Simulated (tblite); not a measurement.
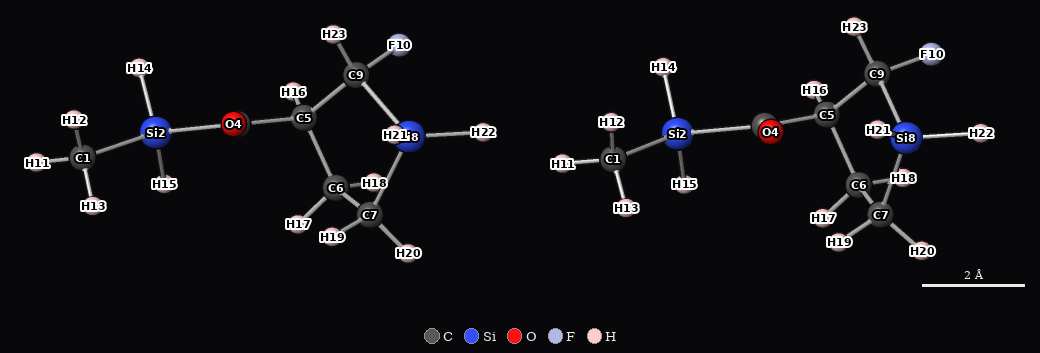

Two geometries of C6H13FOSi2, drawn at one scale. One is the start of a relaxation, the other its converged end. A ball-and-stick model, seen face on.

Computed with tblite, GFN2-xTB geometry optimisation, gas phase. 

Which of the two is the end point?

The right one is the relaxed one. An H atom moves most after the best rigid fit: 0.74 Å. By element the largest moves are H 0.74 Å, Si 0.48 Å, O 0.40 Å, C 0.31 Å, F 0.30 Å. Among the contacts that change: O–Si 3.466 → 2.671 Å, C–Si 1.875 → 1.923 Å, C–Si 1.856 → 1.889 Å, H–Si 1.485 → 1.452 Å. Bond angles that change, for instance: C–Si–H 111.4° → 119.4°, C–Si–H 113.1° → 106.0°, C–Si–C 113.4° → 108.1°. The energy falls by 0.313 eV in 94 geometry steps.

Timing: the GFN2-xTB geometry optimisation behind this (23 atoms in its input) took 1.9 s on one thread of Arm Neoverse N1, with a peak memory of 0.18 GiB. The host was shared with other jobs, which can slow a run.
